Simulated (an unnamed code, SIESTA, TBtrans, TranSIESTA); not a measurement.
# Green-function transport: Os chain with an N atom bridging one bond, part 3 of 4

A study of how the conductance of Os chain with an N atom bridging one bond changes with the level of theory. The current runs along the third cell vector; the first and last atoms are layers of the leads.

SIESTA 5.4.2, TranSIESTA 5.4.2, TBtrans 5.4.2 and the unnamed code; PBE, numerical atomic orbitals (DZP), PseudoDojo norm-conserving files converted to PSML; other levels are named step by step (the session's first sound run).

So far, transmission at the Fermi level: step 4 (T(E) at 0 V, case PBE, DZP) 4.67; step 5 (unnamed code, PBE, case plane waves) 4.79. Also open channels of the lead: step 4 6.00.

## 7. Transmission at zero bias, case basis TZP, energy shift 0.002 Ry

This step: PBE, numerical atomic orbitals (TZP), PseudoDojo norm-conserving files converted to PSML; open system by non-equilibrium Green functions (TBtrans 5.4.2).

TBT.fdf

```
TS.Voltage 0 eV
%block TBT.k
  1 0 0 0.0
  0 1 0 0.0
  0 0 1 0.0
%endblock TBT.k
%block TBT.Contour.line
  from -2.0125 eV to 2.0125 eV
  delta 0.025 eV
  method mid-rule
%endblock TBT.Contour.line
TBT.T.Bulk true
TBT.DOS.Gf true
TBT.T.Eig 3
TBT.Elecs.Eta 0.0001 eV
TBT.DOS.A true
TBT.Current.Orb true
%include DEV.fdf
```

Command:

```
$ OMP_NUM_THREADS=1 mpirun -n 2 tbtrans TBT.fdf > long.tbt0.out
```

Log:

```text
[set-up: chosen lines alone; mixer, timer, moment and ruler lines and repeats of a warning are left out throughout]
                           *  WELCOME TO TBtrans  *
reinit: Reading from file TBT.fdf
reinit: System Label: DEV
tbt: Number of transport k-points = 1
tbt: Electronic temperature (reference)             =  300.0000 K
tbt: No applied bias
tbt:           >> Electrodes <<
tbt: >> Left
tbt:   Chemical shift                               =    0.000000 eV
tbt:   Electronic temperature                       =  300.000000 K
[...]
tbt:   Chemical shift                               =    0.000000 eV
tbt:   Electronic temperature                       =  300.000000 K
tbt:   Electrode self-energy imaginary Eta          =  0.1000E-03 eV
ts:              >> TBtrans contour <<
 Left principal cell is perfect!
 Right principal cell is perfect!
Region (5): [A]-device
  [ 5 -- 9 ]
  [ 1 -- 4 ]
  [ 5 -- 9 ]
  [ 10 -- 13 ]
  [ 5 -- 9 ]
Region (2): [TRI] device region
tbt: Estimated file size of DEV.TBT.nc: 8.235 MB
[...]
Currents (ensure entire Fermi function window):
Left -> Right, V [V] / I [A]:  0.00000     V /  0.00000     A
Left -> Right, V [V] / P [W]:  0.00000     V /  0.00000     W
```

One spin. Transmission against energy, zero at the Fermi level:

| energy (eV) | transmission |
| --- | --- |
| -2.000 | 1.94 |
| -1.800 | 2.22 |
| -1.600 | 2.56 |
| -1.400 | 3.07 |
| -1.200 | 4.29 |
| -1.000 | 4.85 |
| -0.800 | 5.05 |
| -0.675 | 5.07 |
| -0.600 | 5.06 |
| -0.400 | 4.99 |
| -0.200 | 4.87 |
| 0.000 | 4.67 |
| 0.200 | 4.33 |
| 0.400 | 3.23 |
| 0.600 | 2.78 |
| 0.800 | 2.78 |
| 1.000 | 2.70 |
| 1.200 | 2.53 |
| 1.400 | 2.09 |
| 1.600 | 1.84 |
| 1.800 | 1.61 |
| 2.000 | 1.41 |

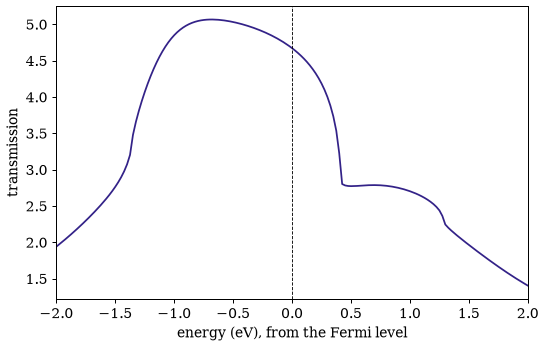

Transmission against energy.

The conductance is 4.67 G0, within 0.5 % of that of the case PBE, DZP. The largest eigenchannels at the Fermi level pass 1.00, 0.94 and 0.93; of T(E_F) = 4.67, 1.8 runs in channels that were not listed.

## 8. The junction at zero bias, case basis DZ

This step: PBE, numerical atomic orbitals (DZ), PseudoDojo norm-conserving files converted to PSML; open system by non-equilibrium Green functions (TranSIESTA 5.4.2).

Changed here: basis DZ. A smaller basis is cheaper as a rule and a larger one more complete; the conductance shows what that is worth. The electrode was run again at this level first.

DEV.fdf

```
SystemLabel DEV
NumberOfAtoms 13
NumberOfSpecies 2
%block ChemicalSpeciesLabel
  1 76 Os
  2 7 N
%endblock ChemicalSpeciesLabel
LatticeConstant 1.0 Ang
%block LatticeVectors
  9.000000 0.000000 0.000000
  0.000000 9.000000 0.000000
  0.000000 0.000000 27.560000
%endblock LatticeVectors
AtomicCoordinatesFormat Ang
%block AtomicCoordinatesAndAtomicSpecies
  4.500000 4.500000 1.140000 1
  4.500000 4.500000 3.420000 1
  4.500000 4.500000 5.700000 1
  4.500000 4.500000 7.980000 1
  4.500000 4.500000 10.260000 1
  4.500000 4.500000 12.540000 1
  5.698314 4.500000 13.780000 2
  4.500000 4.500000 15.020000 1
  4.500000 4.500000 17.300000 1
  4.500000 4.500000 19.580000 1
  4.500000 4.500000 21.860000 1
  4.500000 4.500000 24.140000 1
  4.500000 4.500000 26.420000 1
%endblock AtomicCoordinatesAndAtomicSpecies
XC.Functional GGA
XC.Authors PBE
PAO.BasisSize DZ
PAO.EnergyShift 0.01 Ry
PAO.SplitNorm 0.15
Mesh.Cutoff 300 Ry
ElectronicTemperature 300 K
Spin non-polarized
MaxSCFIterations 200
SCF.MustConverge true
SCF.DM.Tolerance 0.002
SCF.H.Tolerance 0.03 eV
TS.SCF.DM.Tolerance 0.0001
TS.SCF.H.Tolerance 2.205e-04 Ry
SCF.Mixer.Method Pulay
SCF.Mixer.Weight 0.1
SCF.Mixer.History 10
WriteMullikenPop 1
%block kgrid.MonkhorstPack
  1 0 0 0.0
  0 1 0 0.0
  0 0 6 0.0
%endblock kgrid.MonkhorstPack
%block TS.Elecs
  Left
  Right
%endblock TS.Elecs
%block TS.Elec.Left
  HS ELEC.TSHS
  DM-init bulk
  chemical-potential Left
  semi-inf-direction -A3
  electrode-position 1
  bulk true
  Eta 0.0001 eV
  Out-of-core true
  tbt.Out-of-core false
%endblock TS.Elec.Left
%block TS.Elec.Right
  HS ELEC.TSHS
  DM-init bulk
  chemical-potential Right
  semi-inf-direction +A3
  electrode-position end -1
  bulk true
  Eta 0.0001 eV
  Out-of-core true
  tbt.Out-of-core false
%endblock TS.Elec.Right
%block TS.ChemPots
  Left
  Right
%endblock TS.ChemPots
%block TS.ChemPot.Left
  mu V/2
  contour.eq
    begin
      C-Left
      T-Left
    end
%endblock TS.ChemPot.Left
%block TS.Contour.C-Left
  part circle
  from -110.0 eV + V/2 to -10 kT + V/2
  points 40
  method g-legendre
%endblock TS.Contour.C-Left
%block TS.Contour.T-Left
  part tail
  from prev to inf
  points 10
  method g-fermi
%endblock TS.Contour.T-Left
%block TS.ChemPot.Right
  mu -V/2
  contour.eq
    begin
      C-Right
      T-Right
    end
%endblock TS.ChemPot.Right
%block TS.Contour.C-Right
  part circle
  from -110.0 eV - V/2 to -10 kT - V/2
  points 40
  method g-legendre
%endblock TS.Contour.C-Right
%block TS.Contour.T-Right
  part tail
  from prev to inf
  points 10
  method g-fermi
%endblock TS.Contour.T-Right
TS.Elecs.Neglect.Principal true
TS.Contours.Eq.Pole 2.5 eV
%block TS.Contours.nEq
  neq
%endblock TS.Contours.nEq
%block TS.Contour.nEq.neq
  part line
  from -|V|/2 - 5 kT to |V|/2 + 5 kT
  delta 0.02 eV
  method mid-rule
%endblock TS.Contour.nEq.neq
SaveElectrostaticPotential true
DM.UseSaveDM true
SolutionMethod transiesta
TS.Voltage 0 eV
TS.SCF.dQ.Converge false
TS.Contours.nEq.Eta 0.005 eV
```

Command:

```
$ OMP_NUM_THREADS=1 mpirun -n 2 siesta DEV.fdf > dz.scf0.out
```

Log:

```text
[...]
initatomlists: Number of atoms, orbitals, and projectors:     13   200   392
siesta: k-grid: Number of k-points = 4
ts: Voltage                                         =    0.0000 Volts
Attempting to read DM, EDM from TSDE file... Failed...
Attempting to read DM from file... Failed...
InitMesh: MESH = 96 x 96 x 288 = 2654208
[...]
iscf     Eharris(eV)        E_KS(eV)     FreeEng(eV)     dDmax    Ef(eV) dHmax(eV)
[...]
ts-scf:   10   -40635.637922   -40635.582836   -40635.582836  0.006873 -3.708628  0.030511
[...]
ts-q:    68.489    63.414     0.553    63.414     0.553  0.900E-02
ts-scf:   13   -40635.568608   -40635.569093   -40635.569093  0.000079 -3.708628  0.000274
[...]
SCF Convergence by DM+H criterion
max |DM_out - DM_in|         :     0.0000794638
max |H_out - H_in|      (eV) :     0.0002736768
     Q(TS) - Q(dev)          :     0.0090023754
SCF cycle converged after 13 iterations
Total charge                  [Q]  :    197.00900
Excess charge                [dQ]  :  9.00238E-03
siesta:         Total =  -33227.420349
siesta:         Fermi =      -3.708628
dhscf: Vacuum level (max, mean) =    0.637712    0.081113 eV
Job completed
```

Hardware: 2 MPI ranks.

The open region is not held to a fixed charge; it ends 0.009 electron over neutrality, which is small. The largest force on an atom between the electrode layers and over 3 Å from them is 7.4 eV/Å, so this geometry lies far from its minimum at this level.

## 9. T(E) at 0 V, case basis DZ

This step: PBE, numerical atomic orbitals (DZ), PseudoDojo norm-conserving files converted to PSML; open system by non-equilibrium Green functions (TBtrans 5.4.2).

TBT.fdf is that of step 7.

Command:

```
$ OMP_NUM_THREADS=1 mpirun -n 2 tbtrans TBT.fdf > dz.tbt0.out
```

Log:

```text
[set-up: chosen lines alone; mixer, timer, moment and ruler lines and repeats of a warning are left out throughout]
                           *  WELCOME TO TBtrans  *
reinit: Reading from file TBT.fdf
reinit: System Label: DEV
tbt: Number of transport k-points = 1
tbt: Electronic temperature (reference)             =  300.0000 K
tbt: No applied bias
tbt:           >> Electrodes <<
tbt: >> Left
tbt:   Chemical shift                               =    0.000000 eV
tbt:   Electronic temperature                       =  300.000000 K
[...]
tbt:   Chemical shift                               =    0.000000 eV
tbt:   Electronic temperature                       =  300.000000 K
tbt:   Electrode self-energy imaginary Eta          =  0.1000E-03 eV
ts:              >> TBtrans contour <<
 Left principal cell is perfect!
 Right principal cell is perfect!
Region (5): [A]-device
  [ 5 -- 9 ]
  [ 1 -- 4 ]
  [ 5 -- 8 ]
  [ 10 -- 13 ]
  [ 6 -- 9 ]
Region (3): [TRI] device region
tbt: Estimated file size of DEV.TBT.nc: 3.064 MB
[...]
Currents (ensure entire Fermi function window):
Left -> Right, V [V] / I [A]:  0.00000     V /  0.00000     A
Left -> Right, V [V] / P [W]:  0.00000     V /  0.00000     W
```

One spin. Table of transmission by energy, zero at the Fermi level:

| energy (eV) | transmission |
| --- | --- |
| -2.000 | 2.23 |
| -1.800 | 2.51 |
| -1.600 | 2.84 |
| -1.400 | 3.29 |
| -1.200 | 4.48 |
| -1.000 | 4.87 |
| -0.875 | 4.91 |
| -0.800 | 4.90 |
| -0.600 | 4.85 |
| -0.400 | 4.78 |
| -0.200 | 4.69 |
| 0.000 | 4.55 |
| 0.200 | 4.26 |
| 0.400 | 2.82 |
| 0.600 | 2.85 |
| 0.800 | 2.83 |
| 1.000 | 2.73 |
| 1.200 | 2.41 |
| 1.400 | 2.26 |
| 1.600 | 2.14 |
| 1.800 | 2.05 |
| 2.000 | 1.97 |

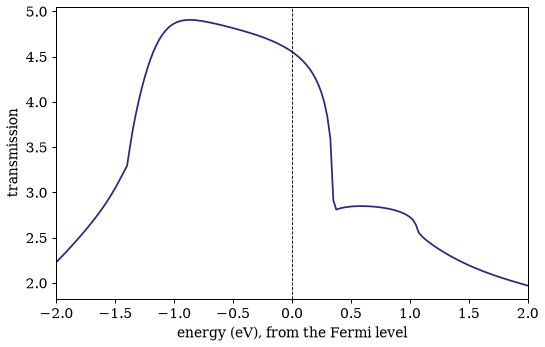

Transmission against energy.

The conductance is 4.55 G0, 2.5 % under that of the case PBE, DZP. The largest eigenchannels at the Fermi level pass 0.97, 0.97 and 0.91; of T(E_F) = 4.55, 1.7 runs in channels that were not listed.

## 10. Self-consistent junction, 0 V, case basis SZ

This step: PBE, numerical atomic orbitals (SZ), PseudoDojo norm-conserving files converted to PSML; open system by non-equilibrium Green functions (TranSIESTA 5.4.2).

Changed here: basis SZ. A smaller basis is cheaper as a rule and a larger one more complete; the conductance shows what that is worth. The electrode was run again at this level first.

DEV.fdf, as its differences from that of step 8:

```diff
@@ -31,3 +31,3 @@
 XC.Authors PBE
-PAO.BasisSize DZ
+PAO.BasisSize SZ
 PAO.EnergyShift 0.01 Ry
```

Command:

```
$ OMP_NUM_THREADS=1 mpirun -n 2 siesta DEV.fdf > sz.scf0.out
```

Log:

```text
[...]
initatomlists: Number of atoms, orbitals, and projectors:     13   124   392
siesta: k-grid: Number of k-points = 4
ts: Voltage                                         =    0.0000 Volts
Attempting to read DM, EDM from TSDE file... Failed...
Attempting to read DM from file... Failed...
InitMesh: MESH = 96 x 96 x 288 = 2654208
[...]
iscf     Eharris(eV)        E_KS(eV)     FreeEng(eV)     dDmax    Ef(eV) dHmax(eV)
[...]
ts-scf:   10   -40843.503745   -40843.499837   -40843.499837  0.000922 -1.203906  0.027781
[...]
ts-q:    68.540    63.471     0.512    63.471     0.512  0.358E-01
ts-scf:   13   -40843.503764   -40843.504045   -40843.504045  0.000100 -1.203906  0.000027
[...]
SCF Convergence by DM+H criterion
max |DM_out - DM_in|         :     0.0000997635
max |H_out - H_in|      (eV) :     0.0000266352
     Q(TS) - Q(dev)          :     0.0358051478
SCF cycle converged after 13 iterations
Total charge                  [Q]  :    197.03581
Excess charge                [dQ]  :  3.58051E-02
siesta:         Total =  -33208.896759
siesta:         Fermi =      -1.203906
dhscf: Vacuum level (max, mean) =    1.101868    0.095734 eV
Job completed
```

The open region is not held to a fixed charge; it ends 0.036 electron over neutrality, which can shift levels. The largest force on an atom between the electrode layers and over 3 Å from them is 10 eV/Å, so this geometry lies far from its minimum at this level.

## 11. T(E) at 0 V, case basis SZ

This step: PBE, numerical atomic orbitals (SZ), PseudoDojo norm-conserving files converted to PSML; open system by non-equilibrium Green functions (TBtrans 5.4.2).

TBT.fdf is that of step 9.

Command:

```
$ OMP_NUM_THREADS=1 mpirun -n 2 tbtrans TBT.fdf > sz.tbt0.out
```

Log:

```text
[set-up: chosen lines alone; mixer, timer, moment and ruler lines and repeats of a warning are left out throughout]
                           *  WELCOME TO TBtrans  *
reinit: Reading from file TBT.fdf
reinit: System Label: DEV
tbt: Number of transport k-points = 1
tbt: Electronic temperature (reference)             =  300.0000 K
tbt: No applied bias
tbt:           >> Electrodes <<
tbt: >> Left
tbt:   Chemical shift                               =    0.000000 eV
tbt:   Electronic temperature                       =  300.000000 K
[...]
tbt:   Chemical shift                               =    0.000000 eV
tbt:   Electronic temperature                       =  300.000000 K
tbt:   Electrode self-energy imaginary Eta          =  0.1000E-03 eV
ts:              >> TBtrans contour <<
 Left principal cell is perfect!
 Right principal cell is perfect!
Region (5): [A]-device
  [ 5 -- 9 ]
  [ 1 -- 4 ]
  [ 5 -- 8 ]
  [ 10 -- 13 ]
  [ 6 -- 9 ]
Region (3): [TRI] device region
tbt: Estimated file size of DEV.TBT.nc: 1.185 MB
[...]
Currents (ensure entire Fermi function window):
Left -> Right, V [V] / I [A]:  0.00000     V /  0.00000     A
Left -> Right, V [V] / P [W]:  0.00000     V /  0.00000     W
```

One spin. Transmission against energy, zero at the Fermi level:

| energy (eV) | transmission |
| --- | --- |
| -2.0000 | 2.39 |
| -1.7500 | 2.71 |
| -1.5000 | 3.13 |
| -1.2500 | 4.52 |
| -1.0000 | 4.80 |
| -0.7500 | 4.75 |
| -0.5000 | 4.69 |
| -0.2500 | 4.60 |
| 0.0000 | 4.44 |
| 0.2500 | 4.02 |
| 0.5000 | 2.84 |
| 0.7500 | 2.79 |
| 1.0000 | 2.60 |
| 1.2500 | 2.42 |
| 1.5000 | 2.28 |
| 1.7500 | 2.15 |
| 2.0000 | 2.00 |

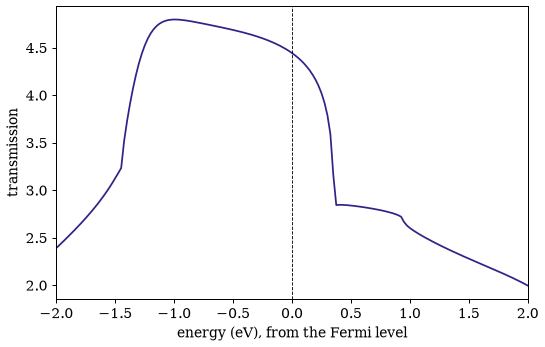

Transmission, plotted against energy.

The conductance is 4.44 G0, 4.8 % under that of the case PBE, DZP. The largest eigenchannels at the Fermi level pass 1.00, 0.96 and 0.88; of T(E_F) = 4.44, 1.6 runs in channels that were not listed.

## 12. Self-consistent junction, 0 V, case energy shift 0.02 Ry

This step: PBE, numerical atomic orbitals (DZP), PseudoDojo norm-conserving files converted to PSML; open system by non-equilibrium Green functions (TranSIESTA 5.4.2).

Changed here: energy shift 0.02 Ry. The energy shift sets how far the orbitals reach: a smaller one gives longer tails, which matter for tunnelling. The electrode was run again at this level first.

DEV.fdf, as its differences from that of step 10:

```diff
@@ -31,4 +31,4 @@
 XC.Authors PBE
-PAO.BasisSize SZ
-PAO.EnergyShift 0.01 Ry
+PAO.BasisSize DZP
+PAO.EnergyShift 0.02 Ry
 PAO.SplitNorm 0.15
```

Command:

```
$ OMP_NUM_THREADS=1 mpirun -n 2 siesta DEV.fdf > short.scf0.out
```

Log:

```text
[...]
initatomlists: Number of atoms, orbitals, and projectors:     13   241   392
siesta: k-grid: Number of k-points = 4
ts: Voltage                                         =    0.0000 Volts
Attempting to read DM, EDM from TSDE file... Failed...
Attempting to read DM from file... Failed...
InitMesh: MESH = 96 x 96 x 288 = 2654208
[...]
iscf     Eharris(eV)        E_KS(eV)     FreeEng(eV)     dDmax    Ef(eV) dHmax(eV)
[...]
ts-scf:   10   -40593.645594   -40593.555100   -40593.555100  0.003800 -3.417936  0.077994
[...]
ts-q:    67.983    62.976     1.027    62.976     1.027  0.140E-01
ts-scf:   13   -40593.524074   -40593.523699   -40593.523699  0.000034 -3.417936  0.001658
[...]
SCF Convergence by DM+H criterion
max |DM_out - DM_in|         :     0.0000341364
max |H_out - H_in|      (eV) :     0.0016584748
     Q(TS) - Q(dev)          :     0.0139831481
SCF cycle converged after 13 iterations
Total charge                  [Q]  :    197.01398
Excess charge                [dQ]  :  1.39831E-02
siesta:         Total =  -33220.732802
siesta:         Fermi =      -3.417936
dhscf: Vacuum level (max, mean) =    0.540753    0.097316 eV
Job completed
```

The open region is not held to a fixed charge; it ends 0.014 electron over neutrality, which is small. The largest force on an atom between the electrode layers and over 3 Å from them is 6.8 eV/Å, so this geometry lies far from its minimum at this level.

(Part 3 of 4 ends here.)

[Logs are printed without paths, hosts, clocks, repeated set-up lines and the standing remarks that a program may print on its own settings, such as how far it seeks lower states.]

[Hosts, paths, dates, database ids (printed as entryN), source tags and the programs' standing remarks are cut or masked in the printed files.]

[The hand estimate by Mott's formula is printed only where it lies within 25 % of the full integral.]
